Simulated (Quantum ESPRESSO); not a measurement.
## NaMgBr3 (invented, perovskite type): band edges, effective masses and transport

Aim: where do the bands of NaMgBr3 (invented, perovskite type) have their extrema, how heavy are electrons and holes, and what Seebeck coefficient follows?

Main program and level: Quantum ESPRESSO 7.5; DFT PBE, scalar-relativistic, plane waves, GBRV ultrasoft pseudopotentials.

## Step 1: Set-up

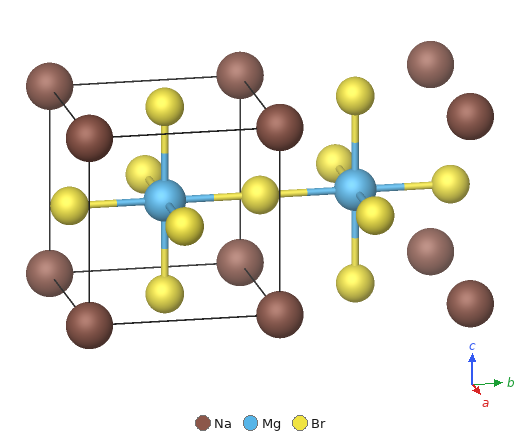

The starting structure, seen slightly off an axis (sodium brown, magnesium blue, bromine yellow). 1×2×1 cells are drawn. Some periodic images of atoms are drawn too.

## Step 2: A first look on a coarse mesh

A cheap first run: it tells metal from semiconductor and sets the mesh and the occupations of what follows.

Input file probe.in:

```
&control
   calculation = 'scf'
   prefix = 'x'
   outdir = './tmp'
   pseudo_dir = './pseudo'
   tprnfor = .true.
   tstress = .true.
   verbosity = 'high'
/
&system
   ibrav = 0
   nat = 5
   ntyp = 3
   ecutwfc = 45.0
   ecutrho = 270.0
   occupations = 'smearing'
   smearing = 'gaussian'
   degauss = 0.01
/
&electrons
   conv_thr = 1.0d-07
   mixing_beta = 0.7
   electron_maxstep = 100
/
ATOMIC_SPECIES
 Na     22.9898  Na.upf
 Mg     24.3050  Mg.upf
 Br     79.9040  Br.upf
CELL_PARAMETERS angstrom
     5.360000000    0.000000000    0.000000000
     0.000000000    5.360000000    0.000000000
     0.000000000    0.000000000    5.360000000
ATOMIC_POSITIONS crystal
 Na     0.000000000   0.000000000   0.000000000
 Mg     0.500000000   0.500000000   0.500000000
 Br     0.500000000   0.500000000   0.000000000
 Br     0.500000000   0.000000000   0.500000000
 Br     0.000000000   0.500000000   0.500000000
K_POINTS automatic
 4 4 4 0 0 0
```

Command:

```bash
$ OMP_NUM_THREADS=1 mpirun -n 4 pw.x -nk 4 -in probe.in > probe.out
```

What it wrote:

```text
Program PWSCF v.7.5

     This program is part of the open-source Quantum ESPRESSO suite
     for quantum simulation of materials; please cite
         "P. Giannozzi et al., J. Phys.:Condens. Matter 21 395502 (2009);
         "P. Giannozzi et al., J. Phys.:Condens. Matter 29 465901 (2017);
         "P. Giannozzi et al., J. Chem. Phys. 152 154105 (2020);
     in publications or presentations arising from this work. More details at

     Message from routine setup:
     using ibrav=0 with symmetry is DISCOURAGED, use correct ibrav instead

     G-vector sticks info
     --------------------
     sticks:   dense  smooth     PW     G-vecs:    dense   smooth      PW
     Sum        2217    1473    429                78013    42379    6667

     Using Slab Decomposition

     bravais-lattice index     =            0
     lattice parameter (alat)  =      10.1289  a.u.
     unit-cell volume          =    1039.1805 (a.u.)^3
     number of atoms/cell      =            5
     number of atomic types    =            3
     number of electrons       =        40.00
     number of Kohn-Sham states=           24
     kinetic-energy cutoff     =      45.0000  Ry
     charge density cutoff     =     270.0000  Ry
     scf convergence threshold =      1.0E-07
     mixing beta               =       0.7000
     number of iterations used =            8  plain     mixing
     Exchange-correlation=  SLA  PW   PBX  PBC
                           (   1   4   3   4   0   0   0)

     celldm(1)=  10.128932  celldm(2)=   0.000000  celldm(3)=   0.000000
     celldm(4)=   0.000000  celldm(5)=   0.000000  celldm(6)=   0.000000

     crystal axes: (cart. coord. in units of alat)
               a(1) = (   1.000000   0.000000   0.000000 )
               a(2) = (   0.000000   1.000000   0.000000 )
               a(3) = (   0.000000   0.000000   1.000000 )

     reciprocal axes: (cart. coord. in units 2 pi/alat)
               b(1) = (  1.000000  0.000000  0.000000 )
               b(2) = (  0.000000  1.000000  0.000000 )
               b(3) = (  0.000000  0.000000  1.000000 )

     PseudoPot. # 1 for Na read from file:
     ./pseudo/Na.upf
     Pseudo is Ultrasoft, Zval =  9.0
     Using radial grid of  819 points,  5 beta functions with:
                l(1) =   0
                l(2) =   0
                l(3) =   1
                l(4) =   1
                l(5) =   2
     Q(r) pseudized with  8 coefficients,  rinner =    1.250   1.250   1.250
                                                       1.250   1.250

     PseudoPot. # 2 for Mg read from file:
     ./pseudo/Mg.upf
     Pseudo is Ultrasoft, Zval = 10.0
     Using radial grid of  821 points,  7 beta functions with:
                l(1) =   0
                l(2) =   0
                l(3) =   0
                l(4) =   1
                l(5) =   1
                l(6) =   2
                l(7) =   2
     Q(r) pseudized with  8 coefficients,  rinner =    1.200   1.200   1.200
                                                       1.200   1.200

     PseudoPot. # 3 for Br read from file:
     ./pseudo/Br.upf
     Pseudo is Ultrasoft + core correction, Zval =  7.0
     Using radial grid of  879 points,  6 beta functions with:
                l(1) =   0
                l(2) =   0
                l(3) =   1
                l(4) =   1
                l(5) =   2
                l(6) =   2
     Q(r) pseudized with  8 coefficients,  rinner =    1.100   1.100   1.100
                                                       1.100   1.100

     atomic species   valence    mass     pseudopotential
     Na                9.00    22.98980     Na( 1.00)
     Mg               10.00    24.30500     Mg( 1.00)
     Br                7.00    79.90400     Br( 1.00)

     48 Sym. Ops., with inversion, found

                                    s                        frac. trans.

      isym =  1     identity

 cryst.   s( 1) = (     1          0          0      )
                  (     0          1          0      )
                  (     0          0          1      )

 cart.    s( 1) = (  1.0000000  0.0000000  0.0000000 )
                  (  0.0000000  1.0000000  0.0000000 )
                  (  0.0000000  0.0000000  1.0000000 )

      isym =  2     180 deg rotation - cart. axis [0,0,1]

 cryst.   s( 2) = (    -1          0          0      )
                  (     0         -1          0      )
                  (     0          0          1      )

 cart.    s( 2) = ( -1.0000000  0.0000000  0.0000000 )
                  (  0.0000000 -1.0000000  0.0000000 )
                  (  0.0000000  0.0000000  1.0000000 )

      isym =  3     180 deg rotation - cart. axis [0,1,0]

 cryst.   s( 3) = (    -1          0          0      )
                  (     0          1          0      )
                  (     0          0         -1      )

 cart.    s( 3) = ( -1.0000000  0.0000000  0.0000000 )
                  (  0.0000000  1.0000000  0.0000000 )
                  (  0.0000000  0.0000000 -1.0000000 )

      isym =  4     180 deg rotation - cart. axis [1,0,0]

 cryst.   s( 4) = (     1          0          0      )
                  (     0         -1          0      )
                  (     0          0         -1      )

 cart.    s( 4) = (  1.0000000  0.0000000  0.0000000 )
                  (  0.0000000 -1.0000000  0.0000000 )
                  (  0.0000000  0.0000000 -1.0000000 )

      isym =  5     180 deg rotation - cart. axis [1,1,0]

 cryst.   s( 5) = (     0          1          0      )
[...]
cart.    s( 5) = (  0.0000000  1.0000000  0.0000000 )
[...]
isym =  6     180 deg rotation - cart. axis [1,-1,0]

 cryst.   s( 6) = (     0         -1          0      )
[...]
cart.    s( 6) = (  0.0000000 -1.0000000  0.0000000 )
[...]
isym =  7      90 deg rotation - cart. axis [0,0,-1]

 cryst.   s( 7) = (     0         -1          0      )
[...]
cart.    s( 7) = (  0.0000000  1.0000000  0.0000000 )
[...]
isym =  8      90 deg rotation - cart. axis [0,0,1]

 cryst.   s( 8) = (     0          1          0      )
[...]
cart.    s( 8) = (  0.0000000 -1.0000000  0.0000000 )
[...]
isym =  9     180 deg rotation - cart. axis [1,0,1]

 cryst.   s( 9) = (     0          0          1      )
[...]
cart.    s( 9) = (  0.0000000  0.0000000  1.0000000 )
[...]
isym = 10     180 deg rotation - cart. axis [-1,0,1]

 cryst.   s(10) = (     0          0         -1      )
[...]
-73.4586 -49.9994 -40.2205 -40.2205 -40.2205 -21.8984 -21.8983 -21.8983
   -11.9777 -11.4502 -11.3584  -1.2533  -1.2254  -1.2254   0.4940   0.7068
     0.7068   0.7849   1.0622   1.0622   5.2412   5.5058   8.3335   8.9348

     occupation numbers
     1.0000   1.0000   1.0000   1.0000   1.0000   1.0000   1.0000   1.0000
     1.0000   1.0000   1.0000   1.0000   1.0000   1.0000   1.0000   1.0000
     1.0000   1.0000   1.0000   1.0000   0.0000   0.0000   0.0000   0.0000

          k = 0.0000 0.0000-0.5000 (  5294 PWs)   bands (ev):

   -73.4586 -49.9994 -40.2205 -40.2205 -40.2205 -21.8985 -21.8983 -21.8983
   -11.8428 -11.5896 -11.3557  -1.0721  -1.0721  -1.0678  -0.0991   0.4459
     0.4459   0.6881   1.0495   1.0495   6.4893   6.6259   7.2106   9.5551

     occupation numbers
     1.0000   1.0000   1.0000   1.0000   1.0000   1.0000   1.0000   1.0000
[...]
k = 0.0000 0.2500 0.2500 (  5287 PWs)   bands (ev):

[...]
occupation numbers
[...]
k = 0.0000 0.2500-0.5000 (  5320 PWs)   bands (ev):

[...]
occupation numbers
[...]
k = 0.0000-0.5000-0.5000 (  5280 PWs)   bands (ev):

[...]
occupation numbers
[...]
k = 0.2500 0.2500 0.2500 (  5286 PWs)   bands (ev):

[...]
occupation numbers
[...]
k = 0.2500 0.2500-0.5000 (  5302 PWs)   bands (ev):

[...]
occupation numbers
[...]
k = 0.2500-0.5000-0.5000 (  5292 PWs)   bands (ev):

[...]
occupation numbers
[...]
1.0000   1.0000   1.0000   1.0000   1.0000   1.0000   1.0000   1.0000
     1.0000   1.0000   1.0000   1.0000   0.0000   0.0000   0.0000   0.0000

          k =-0.5000-0.5000-0.5000 (  5400 PWs)   bands (ev):

   -73.4586 -49.9994 -40.2206 -40.2206 -40.2206 -21.8985 -21.8985 -21.8985
   -11.5722 -11.5722 -11.5722  -3.0032  -0.6335  -0.6335  -0.6335   0.5609
     0.5609   1.6451   1.6451   1.6451   5.5530   7.4494   7.4494   7.4494

     occupation numbers
     1.0000   1.0000   1.0000   1.0000   1.0000   1.0000   1.0000   1.0000
     1.0000   1.0000   1.0000   1.0000   1.0000   1.0000   1.0000   1.0000
     1.0000   1.0000   1.0000   1.0000   0.0000   0.0000   0.0000   0.0000

     the Fermi energy is     2.8780 ev

!    total energy              =    -361.71427019 Ry
     estimated scf accuracy    <          3.0E-09 Ry
     smearing contrib. (-TS)   =      -0.00000000 Ry
     internal energy E=F+TS    =    -361.71427019 Ry

     The total energy is F=E-TS. E is the sum of the following terms:
     one-electron contribution =    -219.85647388 Ry
     hartree contribution      =     116.67874940 Ry
     xc contribution           =    -109.78166405 Ry
     ewald contribution        =    -148.75488166 Ry

     convergence has been achieved in   7 iterations

     Forces acting on atoms (cartesian axes, Ry/au):

     atom    1 type  1   force =     0.00000000    0.00000000    0.00000000
     atom    2 type  2   force =     0.00000000    0.00000000    0.00000000
     atom    3 type  3   force =     0.00000000    0.00000000    0.00000000
     atom    4 type  3   force =     0.00000000    0.00000000    0.00000000
     atom    5 type  3   force =     0.00000000    0.00000000    0.00000000
     The non-local contrib.  to forces
     atom    1 type  1   force =     0.00000000    0.00000000    0.00000000
     atom    2 type  2   force =     0.00000000    0.00000000    0.00000000
     atom    3 type  3   force =     0.00000000    0.00000000    0.00000000
     atom    4 type  3   force =     0.00000000    0.00000000    0.00000000
     atom    5 type  3   force =     0.00000000    0.00000000    0.00000000
     The ionic contribution  to forces
     atom    1 type  1   force =    -0.00000000   -0.00000000   -0.00000000
     atom    2 type  2   force =     0.00000000    0.00000000    0.00000000
     atom    3 type  3   force =     0.00000000    0.00000000   -0.00000000
     atom    4 type  3   force =     0.00000000   -0.00000000    0.00000000
     atom    5 type  3   force =    -0.00000000    0.00000000    0.00000000
     The local contribution  to forces
     atom    1 type  1   force =     0.00000000    0.00000000    0.00000000
[...]
The core correction contribution to forces
[...]
The Hubbard contrib.    to forces
[...]
atom    3 type  3   force =     0.00000000    0.00000000    0.00000000
     atom    4 type  3   force =     0.00000000    0.00000000    0.00000000
     atom    5 type  3   force =     0.00000000    0.00000000    0.00000000
     The SCF correction term to forces
     atom    1 type  1   force =     0.00000000   -0.00000000    0.00000000
     atom    2 type  2   force =     0.00000000    0.00000000    0.00000000
     atom    3 type  3   force =     0.00000000    0.00000000    0.00000000
     atom    4 type  3   force =     0.00000000   -0.00000000    0.00000000
     atom    5 type  3   force =    -0.00000000    0.00000000    0.00000000

     Total force =     0.000000     Total SCF correction =     0.000000

     Computing stress (Cartesian axis) and pressure

          total   stress  (Ry/bohr**3)                   (kbar)     P=       -6.79
  -0.00004615   0.00000000   0.00000000           -6.79        0.00        0.00
   0.00000000  -0.00004615   0.00000000            0.00       -6.79        0.00
   0.00000000   0.00000000  -0.00004615            0.00        0.00       -6.79

     kinetic stress (kbar)   5598.57      0.00      0.00
                                0.00   5598.57      0.00
                                0.00      0.00   5598.57

     local   stress (kbar)   4950.28     -0.00     -0.00
                               -0.00   4950.28      0.00
                               -0.00      0.00   4950.28

     nonloc. stress (kbar)  -6539.19      0.00      0.00
                                0.00  -6539.19      0.00
                                0.00      0.00  -6539.19

     hartree stress (kbar)   5505.63      0.00      0.00
                                0.00   5505.63     -0.00
                                0.00     -0.00   5505.63

     exc-cor stress (kbar)   6224.46     -0.00     -0.00
                               -0.00   6224.46     -0.00
                               -0.00     -0.00   6224.46

     corecor stress (kbar)  -8727.35     -0.00      0.00
                               -0.00  -8727.35     -0.00
                                0.00     -0.00  -8727.35

     ewald   stress (kbar)  -7019.18     -0.00     -0.00
                               -0.00  -7019.18     -0.00
                               -0.00     -0.00  -7019.18

     hubbard stress (kbar)      0.00      0.00      0.00
                                0.00      0.00      0.00
                                0.00      0.00      0.00

     DFT-D   stress (kbar)      0.00      0.00      0.00
[...]
XDM     stress (kbar)      0.00      0.00      0.00
[...]
dft-nl  stress (kbar)      0.00      0.00      0.00
                                0.00      0.00      0.00
                                0.00      0.00      0.00

     TS-vdW  stress (kbar)      0.00      0.00      0.00
                                0.00      0.00      0.00
                                0.00      0.00      0.00

     MDB     stress (kbar)      0.00      0.00      0.00
                                0.00      0.00      0.00
                                0.00      0.00      0.00

     3D-RISM stress (kbar)      0.00      0.00      0.00
                                0.00      0.00      0.00
                                0.00      0.00      0.00

     Writing all to output data dir ./tmp/x.save/ :
     XML data file, charge density, pseudopotentials, collected wavefunctions

   JOB DONE.
```

It took 12 s on 4 MPI ranks of Arm Neoverse V1, shared host; peak memory 0.19 GiB; 47 s of CPU time.

A gap read on the k-mesh alone can miss the band edges.

This step gave:

```
free energy                  : -4921.3734 eV
energy per atom              : -984.2747 eV
volume per atom              : 30.80 Å³
pressure                     : -0.6790 GPa
gap on the ground-state mesh : 2.637 eV
```

The cell starts near rest (-0.7 GPa), and the mesh shows a gap of 2.64 eV.

(Continued in part 2 of 6.)

[Launcher and loader lines and one remark on files are left out of these logs.]

[Logs are printed without paths, hosts, clocks, repeated set-up lines and the standing remarks that a program may print on its own settings, such as how far it seeks lower states.]

[Hosts, paths, dates, database ids (printed as entryN), source tags and the programs' standing remarks are cut or masked in the printed files.]
